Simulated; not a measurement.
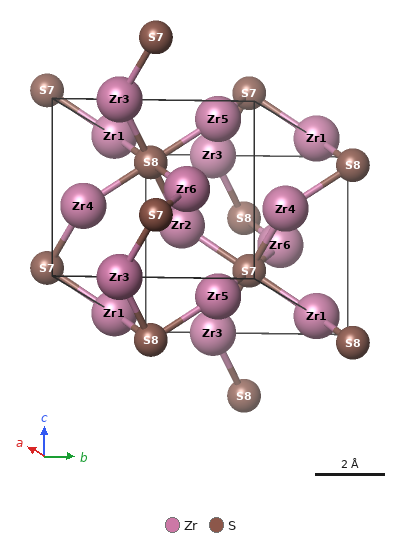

Fig. 1: The starting structure (ball-and-stick view of the cell of the calculation, seen at an oblique angle; bonded neighbours outside the cell are drawn too; atoms are numbered from 1 in the order of the input). An atom can appear more than once, as a periodic image. Near neighbours in the periodic cell (some may lie outside the picture): Zr has 2 S at 2.40 Å; S has 6 Zr at 2.40 Å.

## Run report: Zr₃S, geometry relaxation (part 1 of 2)

System: Zr₃S (8 atoms in the cell).
Method: DFT PBE, scalar-relativistic, plane waves, PAW, no spin polarisation.

Figures and captions count atoms from 1; the log counts them from 0 in places.

## The input
```yaml
crystal:
  lattice:
    - [5.9137434962, 0.0, 0.0]
    - [-2.9568717481, 5.1214520992, 0.0]
    - [0.0, 0.0, 5.4587258883]
  atoms:
    - { symbol: Zr, position: [0.3332999999, 0.0, 0.0] }
    - { symbol: Zr, position: [0.3332999999, 0.3332999999, 0.5] }
    - { symbol: Zr, position: [0.0, 0.3332999999, 0.0] }
    - { symbol: Zr, position: [0.6667000001, 0.0, 0.5] }
    - { symbol: Zr, position: [0.6667000001, 0.6667000001, 0.0] }
    - { symbol: Zr, position: [0.0, 0.6667000001, 0.5] }
    - { symbol: S, position: [0.3333333333, 0.6666666667, 0.25] }
    - { symbol: S, position: [0.6666666667, 0.3333333333, 0.75] }
basis:
  ecutwfc: 420
kpoints:
  mp_grid: { grid: [6, 6, 4] }
hamiltonian:
  xc: pbe
scf:
  occupations: { method: gaussian, width: 0.1 }
output:
  forces: true
  stress: true
  eigenvalues: true
relax:
  adjacent_minimum: "off"
  f_tol: 0.05
  max_steps: 80
  cell: { stress_tol: 0.5 }
```

Run on 4 threads of AMD EPYC (Zen 3), 16 GiB of memory available, shared host.

Run as:
```bash
dft run input.yaml --threads 4 --pin off --max-ram 12288MiB --backend cpu --events-out ev --progress --plain --runs-dir out
```

## What the program printed
```
Engine: dft, x86_64-unknown-linux-gnu
Pseudopotentials: kind: paw
Pseudopotential: Zr, paw, valence charge 12, recommended cutoff 420 eV (normal), Zr.paw
Pseudopotential: S, paw, valence charge 6, recommended cutoff 420 eV (normal), S.paw
Functional definition: PBE
  parameter kappa = 0.804
  parameter beta = 0.06672455060314922
  exchange = pbe_x(kappa = kappa, mu = beta*pi^2/3)
  correlation = pbe_c(beta = beta)
Crystal: 8 atoms, lattice volume = 165.328 Å³
Basis set: ecut = 420 eV, 3211 PW (Γ), exchange–correlation on 80×80×80 points (8 copies of the dense FFT grid, shifted against one another)
Bands: 51, of which v1, the nominal top of the filled ones, is band 42 counted from 1 (41 counted from 0)
Symmetry: 12 space group operations
Space group: P6322 (ITA 182), of the structure as read, at distance tolerance 5.5e-5 Å
k-points: 21 of 144 (time reversal used)
Non-local potential: Zr, projectors of the file, l = 0: 3, l = 1: 2, l = 2: 2, l = 3: 2
Non-local potential: S, projectors of the file, l = 0: 2, l = 1: 2, l = 2: 2
PAW form: soft (Blöchl's): semilocal exchange-correlation on the pseudo side does not see the compensation charge
PAW one-centre angular grid: Zr, 590 points (default); XC on 64 Gauss nodes
PAW one-centre angular grid: S, 110 points (default); XC on 64 Gauss nodes
Initial density: superposition of atomic densities (neutral atoms: chi_scale 0, normalization atom), corrected by the library's trained network
Initial wavefunctions: pseudopotential atomic-orbital guess
Functional: x = pbe(κ = 0.804, μ = 0.2195149727645171), c = pbe(β = 0.06672455060314922)
SCF iter   1: F=—  HF=-26912.739057 eV  |F-HF|=—  |Δ(HF+E_count)|=         —  Δρ=6.10e-3  dr2=1.59e-1  ethr=1.77e-3  ⟨swp⟩=6.5  Hψ=4304  notcnv=0
preconditioner: auto → Kerker (q_TF=auto, 2.437 Å⁻¹)  [metal: Δε(μ)=0.034 eV  Ē_g=5.687 eV  σ=0.100 eV  W_gap=0.19  n_scr=40 (ndim 8)  ℏωp=17.3 eV  f_vac=0.000  D(μ)=6.36/eV (n_scr^D=58)]
SCF iter   2: F=—  HF=-26912.706934 eV  |F-HF|=—  |Δ(HF+E_count)|=   3.21e-2  Δρ=3.57e-3  dr2=5.76e-2  ethr=1.89e-4  ⟨swp⟩=1.1  Hψ=1244  notcnv=0
SCF iter   3: F=—  HF=-26912.693825 eV  |F-HF|=—  |Δ(HF+E_count)|=   1.31e-2  Δρ=6.82e-4  dr2=1.99e-3  ethr=6.85e-5  ⟨swp⟩=2.0  Hψ=1359  notcnv=0
SCF iter   4: F=—  HF=-26912.693358 eV  |F-HF|=—  |Δ(HF+E_count)|=   4.66e-4  Δρ=1.54e-4  dr2=6.91e-5  ethr=2.36e-6  ⟨swp⟩=2.0  Hψ=1359  notcnv=0
SCF iter   5: F=—  HF=-26912.693397 eV  |F-HF|=—  |Δ(HF+E_count)|=   3.81e-5  Δρ=3.65e-5  dr2=4.07e-6  ethr=8.23e-8  ⟨swp⟩=2.0  Hψ=1686  notcnv=0  defer=2
SCF iter   6: F=—  HF=-26912.693396 eV  |F-HF|=—  |Δ(HF+E_count)|=   8.87e-7  Δρ=1.02e-5  dr2=2.03e-7  ethr=4.84e-9  ⟨swp⟩=2.0  Hψ=1588  notcnv=0  defer=2
SCF iter   7: F=-26912.693396 eV  HF=-26912.693396 eV  |F-HF|=9.68e-10  |Δ(HF+E_count)|=   2.63e-8  Δρ=1.55e-6  dr2=3.81e-9  ethr=1.19e-10  ⟨swp⟩=10.0  Hψ=4014  notcnv=0
SCF 1 converged in 7 iterations: F = -26912.693396 eV  dr2 = 3.81e-9
  greatest PAW one-centre occupation: 0.996 electrons in one spin orbital (limit 2), on the Zr atom at site 4 (counted from 0), in its partial waves of l = 0
relax step   1: F+E_penalty+E_count = -26912.69339563 eV  Δ(F+E_penalty+E_count) = +0.000e0 eV  max|allowed force component| = 1.097e0 eV/Å  Δτ_max = 0.0000 Å  P = +9.419 GPa  Ω = 165.328 Å³  (7 SCF iters, dr2 threshold 1.00e-7 eV, accepted)
Crystal: 8 atoms, lattice volume = 174.234 Å³
Basis set: ecut = 420 eV, 3379 PW (Γ), exchange–correlation on 80×80×80 points (8 copies of the dense FFT grid, shifted against one another)
Initial density: handed on by an earlier stage of this run
Initial wavefunctions: those handed on with the density
iter 1 solved again at ethr=1.47e-3 eV; its pass at ethr=3.10e-3 eV (dr2=1.24e0 eV) is discarded
SCF iter   1: F=—  HF=-26913.518415 eV  |F-HF|=—  |Δ(HF+E_count)|=         —  Δρ=1.44e-2  dr2=1.25e0  ethr=1.47e-3  ⟨swp⟩=1.0  Hψ=6068  notcnv=0
preconditioner: auto → Kerker (q_TF=auto, 2.416 Å⁻¹)  [metal: Δε(μ)=0.097 eV  Ē_g=5.230 eV  σ=0.100 eV  W_gap=0.50  n_scr=40 (ndim 8)  ℏωp=16.9 eV  f_vac=0.000  D(μ)=3.69/eV (n_scr^D=20)]
SCF iter   2: F=—  HF=-26913.331615 eV  |F-HF|=—  |Δ(HF+E_count)|=   1.87e-1  Δρ=7.90e-3  dr2=4.40e-1  ethr=1.47e-3  ⟨swp⟩=1.0  Hψ=1071  notcnv=0
SCF iter   3: F=—  HF=-26913.223867 eV  |F-HF|=—  |Δ(HF+E_count)|=   1.08e-1  Δρ=1.51e-3  dr2=1.58e-2  ethr=5.24e-4  ⟨swp⟩=2.0  Hψ=1553  notcnv=0  defer=37
SCF iter   4: F=—  HF=-26913.219575 eV  |F-HF|=—  |Δ(HF+E_count)|=   4.29e-3  Δρ=5.82e-4  dr2=7.48e-4  ethr=1.89e-5  ⟨swp⟩=2.0  Hψ=1376  notcnv=0  defer=37
SCF iter   5: F=—  HF=-26913.219493 eV  |F-HF|=—  |Δ(HF+E_count)|=   8.25e-5  Δρ=1.13e-4  dr2=3.17e-5  ethr=8.90e-7  ⟨swp⟩=2.0  Hψ=1267  notcnv=0  defer=37
SCF iter   6: F=-26913.219488 eV  HF=-26913.219488 eV  |F-HF|=8.46e-8  |Δ(HF+E_count)|=   4.65e-6  Δρ=2.15e-5  dr2=6.61e-7  ethr=9.52e-10  ⟨swp⟩=9.1  Hψ=5357  notcnv=0
SCF 2 converged in 6 iterations: F = -26913.219488 eV  dr2 = 6.61e-7
  greatest PAW one-centre occupation: 0.996 electrons in one spin orbital (limit 2), on the Zr atom at site 5 (counted from 0), in its partial waves of l = 0
relax step   2: F+E_penalty+E_count = -26913.21948785 eV  Δ(F+E_penalty+E_count) = -5.261e-1 eV  max|allowed force component| = 3.866e-1 eV/Å  Δτ_max = 0.1240 Å  P = -0.494 GPa  Ω = 174.234 Å³  energy of the carried Pulay correction = -1.527e-3 eV  (6 SCF iters, dr2 threshold 8.00e-7 eV, accepted)
Crystal: 8 atoms, lattice volume = 178.574 Å³
Basis set: ecut = 420 eV, 3463 PW (Γ), exchange–correlation on 80×80×80 points (8 copies of the dense FFT grid, shifted against one another)
iter 1 solved again at ethr=3.24e-4 eV; its pass at ethr=3.10e-3 eV (dr2=2.73e-1 eV) is discarded
SCF iter   1: F=—  HF=-26913.288090 eV  |F-HF|=—  |Δ(HF+E_count)|=         —  Δρ=6.28e-3  dr2=2.63e-1  ethr=3.24e-4  ⟨swp⟩=1.0  Hψ=5137  notcnv=0
preconditioner: auto → Resta (q_TF=auto, 2.406 Å⁻¹)  ε∞=10.4  [insulator: Δε(μ)=0.106 eV  Ē_g=5.428 eV  σ=0.100 eV  W_gap=0.54  n_scr=40 (ndim 8)  ℏωp=16.7 eV  f_vac=0.000  D(μ)=5.28/eV (n_scr^D=28)  ε∞_Penn≈10.4]
SCF iter   2: F=—  HF=-26913.241040 eV  |F-HF|=—  |Δ(HF+E_count)|=   4.70e-2  Δρ=3.22e-3  dr2=7.40e-2  ethr=3.14e-4  ⟨swp⟩=1.2  Hψ=1076  notcnv=0
SCF iter   3: F=—  HF=-26913.221944 eV  |F-HF|=—  |Δ(HF+E_count)|=   1.91e-2  Δρ=5.46e-4  dr2=1.27e-3  ethr=8.81e-5  ⟨swp⟩=2.0  Hψ=1283  notcnv=0
SCF iter   4: F=—  HF=-26913.221631 eV  |F-HF|=—  |Δ(HF+E_count)|=   3.13e-4  Δρ=2.15e-4  dr2=8.77e-5  ethr=1.51e-6  ⟨swp⟩=2.0  Hψ=1478  notcnv=0
SCF iter   5: F=—  HF=-26913.221667 eV  |F-HF|=—  |Δ(HF+E_count)|=   3.54e-5  Δρ=3.24e-5  dr2=2.28e-6  ethr=1.04e-7  ⟨swp⟩=2.0  Hψ=1209  notcnv=0
SCF iter   6: F=-26913.221667 eV  HF=-26913.221667 eV  |F-HF|=3.10e-9  |Δ(HF+E_count)|=   1.67e-7  Δρ=7.52e-6  dr2=8.07e-8  ethr=9.52e-10  ⟨swp⟩=7.9  Hψ=4361  notcnv=0
SCF 3 converged in 6 iterations: F = -26913.221667 eV  dr2 = 8.07e-8
relax step   3: F+E_penalty+E_count = -26913.22166671 eV  Δ(F+E_penalty+E_count) = -2.179e-3 eV  max|allowed force component| = 1.373e-1 eV/Å  Δτ_max = 0.0639 Å  P = -2.350 GPa  Ω = 178.574 Å³  energy of the carried Pulay correction = -2.243e-3 eV  (6 SCF iters, dr2 threshold 8.00e-7 eV, accepted)
Crystal: 8 atoms, lattice volume = 174.244 Å³
iter 1 solved again at ethr=3.97e-5 eV; its pass at ethr=3.10e-3 eV (dr2=3.33e-2 eV) is discarded
SCF iter   1: F=—  HF=-26913.275586 eV  |F-HF|=—  |Δ(HF+E_count)|=         —  Δρ=2.50e-3  dr2=3.55e-2  ethr=3.97e-5  ⟨swp⟩=1.2  Hψ=5021  notcnv=0
preconditioner: auto → Kerker (q_TF=auto, 2.416 Å⁻¹)  [metal: Δε(μ)=0.067 eV  Ē_g=5.396 eV  σ=0.100 eV  W_gap=0.34  n_scr=40 (ndim 8)  ℏωp=16.9 eV  f_vac=0.000  D(μ)=4.10/eV (n_scr^D=20)]
SCF iter   2: F=—  HF=-26913.270485 eV  |F-HF|=—  |Δ(HF+E_count)|=   5.10e-3  Δρ=1.48e-3  dr2=1.46e-2  ethr=3.97e-5  ⟨swp⟩=1.0  Hψ=1071  notcnv=0
SCF iter   3: F=—  HF=-26913.266832 eV  |F-HF|=—  |Δ(HF+E_count)|=   3.65e-3  Δρ=2.60e-4  dr2=2.58e-4  ethr=1.73e-5  ⟨swp⟩=2.0  Hψ=1280  notcnv=0
SCF iter   4: F=—  HF=-26913.266826 eV  |F-HF|=—  |Δ(HF+E_count)|=   6.27e-6  Δρ=1.04e-4  dr2=2.50e-5  ethr=3.07e-7  ⟨swp⟩=2.0  Hψ=1378  notcnv=0
SCF iter   5: F=—  HF=-26913.266821 eV  |F-HF|=—  |Δ(HF+E_count)|=   5.29e-6  Δρ=2.04e-5  dr2=8.74e-7  ethr=2.98e-8  ⟨swp⟩=2.0  Hψ=1357  notcnv=0
SCF iter   6: F=-26913.266820 eV  HF=-26913.266820 eV  |F-HF|=6.18e-10  |Δ(HF+E_count)|=   7.75e-8  Δρ=4.12e-6  dr2=2.42e-8  ethr=9.52e-10  ⟨swp⟩=6.3  Hψ=3901  notcnv=0
SCF 4 converged in 6 iterations: F = -26913.266820 eV  dr2 = 2.42e-8
  greatest PAW one-centre occupation: 0.996 electrons in one spin orbital (limit 2), on the Zr atom at site 0 (counted from 0), in its partial waves of l = 0
relax step   4: F+E_penalty+E_count = -26913.26682050 eV  Δ(F+E_penalty+E_count) = -4.515e-2 eV  max|allowed force component| = 3.140e-3 eV/Å  Δτ_max = 0.0232 Å  P = +0.002 GPa  Ω = 174.244 Å³  energy of the carried Pulay correction = -1.529e-3 eV  (6 SCF iters, dr2 threshold 8.00e-7 eV, accepted)
Initial wavefunctions: pseudopotential atomic-orbital guess (no wavefunctions were taken with the density)
iter 1 solved again at ethr=4.33e-7 eV; its pass at ethr=3.10e-3 eV (dr2=3.64e-4 eV) is discarded
SCF iter   1: F=—  HF=-26913.268609 eV  |F-HF|=—  |Δ(HF+E_count)|=         —  Δρ=8.78e-5  dr2=1.40e-6  ethr=4.33e-7  ⟨swp⟩=3.2  Hψ=6635  notcnv=0
preconditioner: auto → Kerker (q_TF=auto, 2.416 Å⁻¹)  [metal: Δε(μ)=0.090 eV  Ē_g=5.417 eV  σ=0.100 eV  W_gap=0.40  n_scr=40 (ndim 8)  ℏωp=16.9 eV  f_vac=0.000  D(μ)=4.20/eV (n_scr^D=20)]
SCF iter   2: F=—  HF=-26913.268680 eV  |F-HF|=—  |Δ(HF+E_count)|=   7.08e-5  Δρ=4.58e-5  dr2=3.87e-7  ethr=1.67e-9  ⟨swp⟩=2.1  Hψ=1935  notcnv=0
SCF iter   3: F=-26913.268683 eV  HF=-26913.268683 eV  |F-HF|=7.75e-10  |Δ(HF+E_count)|=   3.52e-6  Δρ=2.36e-6  dr2=5.03e-9  ethr=9.52e-12  ⟨swp⟩=6.2  Hψ=5322  notcnv=0
SCF 5 converged in 3 iterations: F = -26913.268683 eV  dr2 = 5.03e-9
relax step   5: F+E_penalty+E_count = -26913.26868320 eV  Δ(F+E_penalty+E_count) = -1.863e-3 eV  max|allowed force component| = 3.390e-3 eV/Å  Δτ_max = 0.0000 Å  P = +0.006 GPa  Ω = 174.244 Å³  stress off target by 4.53e-2 GPa  SCF on the basis re-selected at this cell (its energy is not comparable with the rows above)  (3 SCF iters)
```

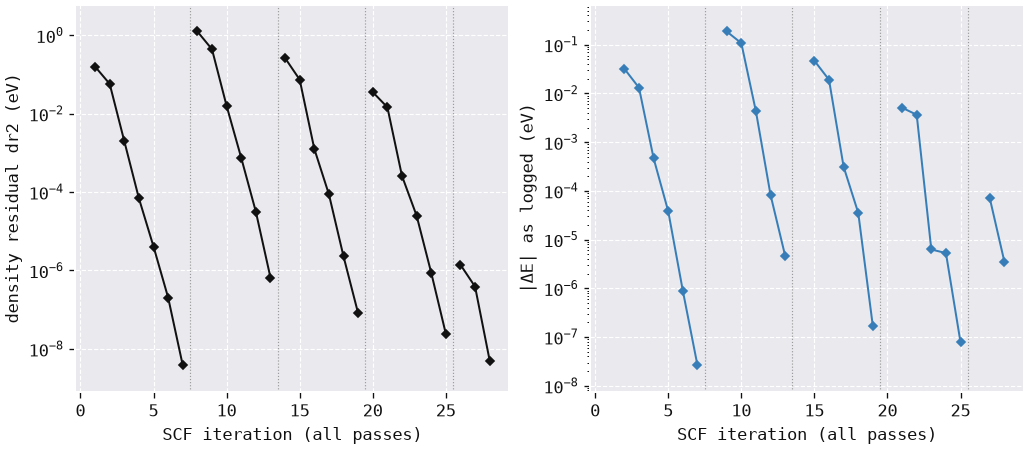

Fig. 2: Convergence of the self-consistent field: density residual dr2 and size of the energy change against the SCF iteration. The dotted lines part the SCF passes of the relaxation: geometry steps, rejected trials and re-solves on a re-selected basis. The 5 passes take 3 to 7 iterations each, 28 in all.

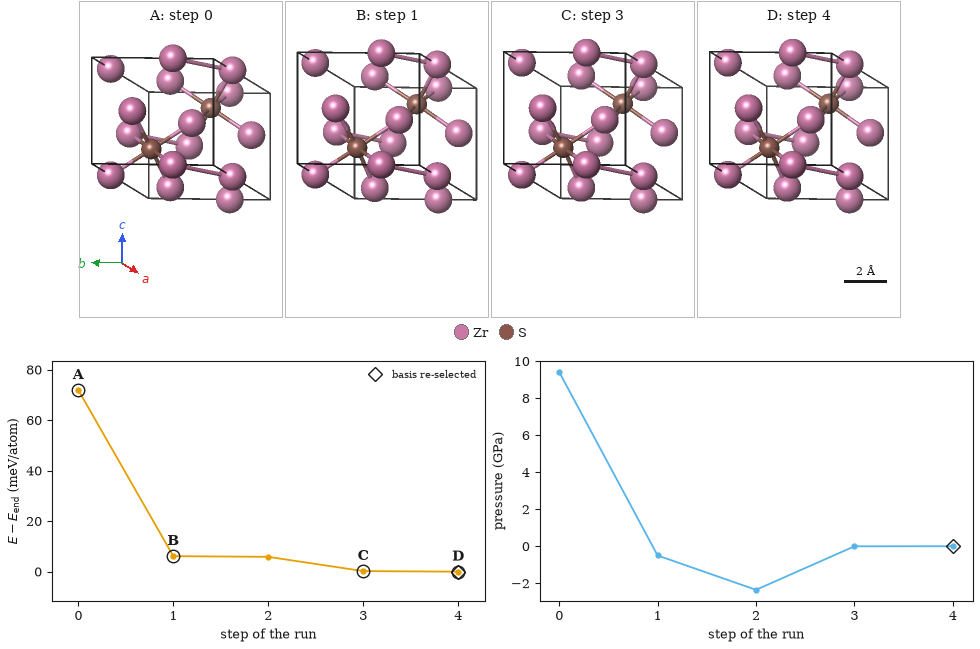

Fig. 3: Frames of the relaxation (ball-and-stick view of the cell of the calculation, seen at an oblique angle) above the curves, on which the letters mark them (the first geometry is step 0 here and step 1 in the log).

The PBE cell relaxation behind this (8 atoms in its input) needed 29 s of wall time on 4 threads of AMD EPYC 7R43 (Zen 3). The machine was shared, so the time is rough. The program was a development build.
